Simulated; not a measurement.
O: several calculations on one system

### Relaxation

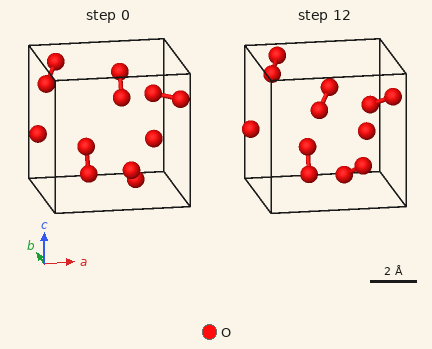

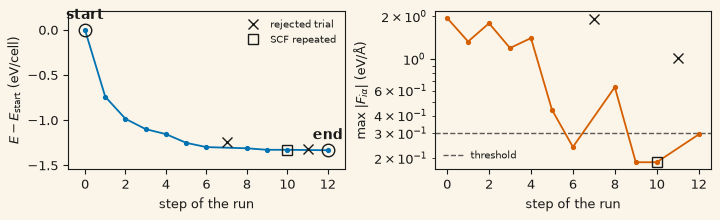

First and last geometry of a relaxation of an amorphous cell of composition O, with the history of the run. The picture is a ball-and-stick view of the cell of the calculation, seen slightly off an axis.

The cell holds 6 O2. The run prepares the start of a later molecular dynamics calculation, from a guessed geometry.

Level of theory: DFT PBE-D3(BJ), scalar-relativistic, plane waves, PAW.

Input file:
```yaml
crystal:
  lattice:
    - [6.087604, 0.0, 0.0]
    - [0.0, 6.087604, 0.0]
    - [0.0, 0.0, 6.087604]
  atoms:
    - { symbol: O, position: [0.2446188, 0.0759696, 0.4710259], spin: 1.0 }
    - { symbol: O, position: [0.2624045, 0.0659456, 0.2673757], spin: 1.0 }
    - { symbol: O, position: [0.6439805, 0.4029421, 0.1859336], spin: 1.0 }
    - { symbol: O, position: [0.706116, 0.5616856, 0.0726644], spin: 1.0 }
    - { symbol: O, position: [0.7837272, 0.2962098, 0.7863009], spin: 1.0 }
    - { symbol: O, position: [0.9801997, 0.260285, 0.7415997], spin: 1.0 }
    - { symbol: O, position: [0.6548658, 0.9036994, 0.7957999], spin: 1.0 }
    - { symbol: O, position: [0.6445965, 0.7808818, 0.6323966], spin: 1.0 }
    - { symbol: O, position: [0.1526806, 0.761651, 0.9341143], spin: 1.0 }
    - { symbol: O, position: [0.0582255, 0.634719, 0.8042808], spin: 1.0 }
    - { symbol: O, position: [1.0202447, 0.7548784, 0.3981004], spin: 1.0 }
    - { symbol: O, position: [0.9021567, 0.8783528, 0.2854083], spin: 1.0 }
magnetization:
  spin_polarized: true
basis:
  ecutwfc: 420.0
kpoints:
  mp_grid: { grid: [1, 1, 1] }
hamiltonian:
  xc: pbe
  dispersion: d3bj
scf:
  occupations: { method: fermi_dirac, width: 0.02 }
  lower_state_search: "off"
relax:
  f_tol: 0.3
  max_steps: 15
  adjacent_minimum: "off"
```

Command:
```bash
dft run input.yaml --threads 1 --pin off --max-ram 3072MiB --backend cpu --events-out ev --progress --plain --runs-dir out
```

**What do the curves and the structures tell?**

It converged. The largest move is that of O8, 1.10 Å along [−2 −1 −1]. The lattice vectors keep their values. Some distances before and after: O11–O12 1.246 → 1.217 Å. Over 9 accepted moves (12 points after the start) the energy falls by 1.331 eV per cell of the calculation. The largest force component goes from 1.9 to 0.29 eV/Å. The line search rejected the trial steps at points 7, 11 of the run, counted from 0. 1 step only repeated the SCF at the same geometry. The forces were under the threshold at step 6 (counted from 0), but the run went on from there.

Limits of the set-up: the periodic images lie only 6.1 Å apart, so the values are limited by the cell's size.

### Dynamics

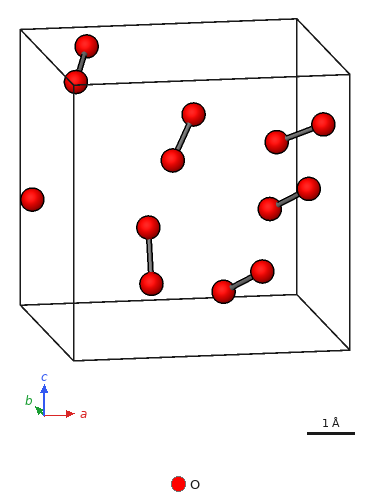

Starting frame of a dynamics run of a periodic cell with 6 O2 at 1.413 g/cm³. A ball-and-stick model of the simulation cell, seen slightly off an axis.

Method: DFT PBE-D3(BJ), scalar-relativistic, plane waves, PAW.

Input
```yaml
crystal:
  lattice:
    - [6.087604, 0.0, 0.0]
    - [0.0, 6.087604, 0.0]
    - [0.0, 0.0, 6.087604]
  atoms:
    - { symbol: O, position: [0.31479057, 0.22973264, 0.42519546], spin: 0.56 }
    - { symbol: O, position: [0.31651403, 0.179864, 0.23065118], spin: 0.56 }
    - { symbol: O, position: [0.76096098, 0.40475904, 0.21290476], spin: 0.56 }
    - { symbol: O, position: [0.64630196, 0.53835477, 0.11694348], spin: 0.56 }
    - { symbol: O, position: [0.78646888, 0.26739922, 0.70893917], spin: 0.56 }
    - { symbol: O, position: [0.93453962, 0.15920146, 0.7891228], spin: 0.56 }
    - { symbol: O, position: [0.58982081, 0.80895176, 0.70746305], spin: 0.56 }
    - { symbol: O, position: [0.49454108, 0.7051245, 0.56533735], spin: 0.56 }
    - { symbol: O, position: [0.19250985, 0.75472791, 0.98070215], spin: 0.56 }
    - { symbol: O, position: [0.12248703, 0.59203136, 0.88726471], spin: 0.56 }
    - { symbol: O, position: [1.00513896, 0.80221066, 0.42287792], spin: 0.56 }
    - { symbol: O, position: [0.88974272, 0.93486279, 0.32759847], spin: 0.56 }
magnetization:
  spin_polarized: true
basis:
  ecutwfc: 420.0
kpoints:
  mp_grid: { grid: [1, 1, 1] }
hamiltonian:
  xc: pbe
  dispersion: d3bj
scf:
  occupations: { method: fermi_dirac, width: 0.02 }
  lower_state_search: "off"
md:
  timestep: 1.5
  n_steps: 150
  ensemble: nvt_langevin
  temperature: 350.0
  initial_velocities: maxwell_boltzmann
  seed: 201699
  friction: 0.02
```

Run as
```bash
dft run input.yaml --threads 1 --pin off --max-ram 3072MiB --backend cpu --events-out ev --progress --plain --runs-dir out
```

What does the trajectory do?

The mean temperature in the second half is 312 K (standard deviation 66 K). The potential energy in the second half lies on average 26.4 meV per atom above the first frame. In the second half of the run the atoms are, in the root-mean-square, this far from where they began (common drift taken out): O 0.40 Å. The heavy atoms stay within a fraction of a molecule's size of their starting places; so short a run doesn't tell a liquid from a solid.

Along the run (each row but the first and the last is the mean over the interval that it begins):

| time (fs) | potential energy (meV/atom) | T (K) |
| --- | --- | --- |
| 0.0 | 0.0 | 321 |
| 37.5 | 21.0 | 251 |
| 75.0 | 19.2 | 328 |
| 112.5 | 23.1 | 307 |
| 150.0 | 27.2 | 309 |
| 187.5 | 28.9 | 326 |
| 225.0 | 28.4 | 179 |

The paths of the atoms:

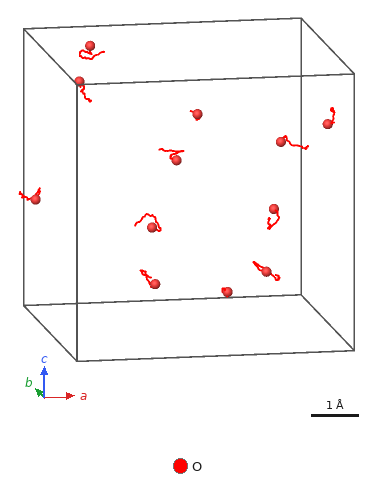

Limits of the set-up: the periodic images lie only 6.1 Å apart, so the values are limited by the cell's size.

### Dynamics

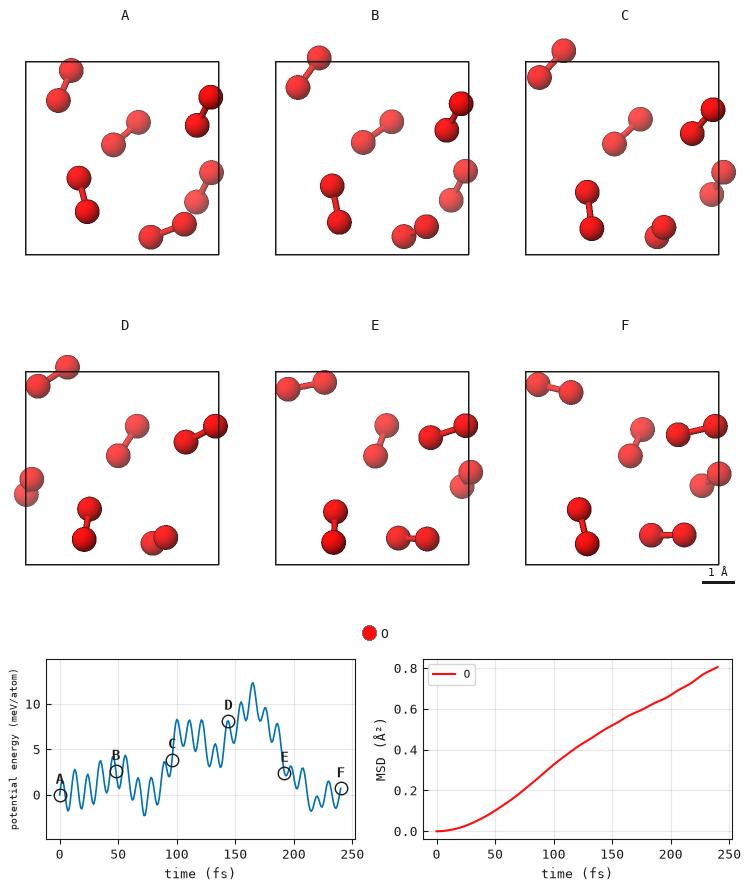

Molecular dynamics of a periodic cell with 6 O2 at 1.413 g/cm³, 240 fs long. It starts from the last geometry of an earlier run, with fresh velocities. Frames (A at 0 fs, B at 48 fs, C at 96 fs, D at 144 fs, E at 192 fs, F at 240 fs) and the history of the run. The picture is a ball-and-stick view of the simulation cell, seen along the b axis. Atoms that leave the cell re-enter on the other side.

Theory: DFT PBE-D3(BJ), scalar-relativistic, plane waves, PAW. Set-up: plane-wave cutoff 420 eV; k-point mesh 1 × 1 × 1; Fermi-Dirac smearing 0.02 eV; spin collinear; Nosé-Hoover thermostat (NVT); set temperature 350 K; time step 1 fs; thermostat time 50.0 fs.

The input:
```yaml
crystal:
  lattice:
    - [6.087604, 0.0, 0.0]
    - [0.0, 6.087604, 0.0]
    - [0.0, 0.0, 6.087604]
  atoms:
    - { symbol: O, position: [0.27222425, 0.26963231, 0.3928753], spin: 1.0 }
    - { symbol: O, position: [0.31514143, 0.18859208, 0.21906327], spin: 1.0 }
    - { symbol: O, position: [0.8193097, 0.47474378, 0.15398485], spin: 1.0 }
    - { symbol: O, position: [0.64501157, 0.54687021, 0.086782], spin: 1.0 }
    - { symbol: O, position: [0.88494851, 0.21504074, 0.66652194], spin: 1.0 }
    - { symbol: O, position: [0.9558675, 0.09685285, 0.81234294], spin: 1.0 }
    - { symbol: O, position: [0.58079274, 0.8407322, 0.68188802], spin: 1.0 }
    - { symbol: O, position: [0.45128874, 0.7460179, 0.56525049], spin: 1.0 }
    - { symbol: O, position: [0.23243124, 0.64266423, 0.95092846], spin: 1.0 }
    - { symbol: O, position: [0.16568635, 0.54554875, 0.79508404], spin: 1.0 }
    - { symbol: O, position: [0.95946455, 0.79510405, 0.42166307], spin: 1.0 }
    - { symbol: O, position: [0.88174534, 0.89310832, 0.26877347], spin: 1.0 }
magnetization:
  spin_polarized: true
basis:
  ecutwfc: 420.0
kpoints:
  mp_grid: { grid: [1, 1, 1] }
hamiltonian:
  xc: pbe
  dispersion: d3bj
scf:
  occupations: { method: fermi_dirac, width: 0.02 }
  lower_state_search: "off"
md:
  timestep: 1
  n_steps: 240
  ensemble: nvt_nose_hoover
  temperature: 350.0
  initial_velocities: maxwell_boltzmann
  seed: 543492
  nose_hoover: { tau: 50.0, chain_length: 3 }
```

Run as
```bash
dft run input.yaml --threads 1 --pin off --max-ram 3072MiB --backend cpu --events-out ev --progress --plain --runs-dir out
```

> What happens in this trajectory?

Over the second half the temperature averages 410 K (spread ±47 K). The potential energy still changes at the end, so equilibrium isn't shown. The potential energy in the second half lies on average 4.5 meV per atom above the first frame. Root-mean-square distances from the starting positions over the second half, with the common drift of all atoms taken out: O 0.78 Å. The heavy atoms stay within a fraction of a molecule's size of their starting places; so short a run doesn't tell a liquid from a solid. The conserved quantity stays between −0.052 and 0.075 meV per atom of its start. A straight-line fit has a slope that amounts to +0.038 meV per atom over 240 fs (under 0.1 % of the mean kinetic energy), and the ripple about it is 0.5 % of the kinetic energy's fluctuation. With a drift under 2 % and a ripple under 7 %, the integration is accurate.

Limits of the set-up: the periodic images lie only 6.1 Å apart, so the values are limited by the cell's size.

Wall time of the runs with 12 atoms in the input: PBE-D3(BJ) relaxation, 85 s; PBE-D3(BJ) dynamics run (2 runs), 17 to 24 min each. They ran on one thread of AMD EPYC 7571. This isn't a like-for-like benchmark. The hosts were shared with other jobs. The program was a development build.
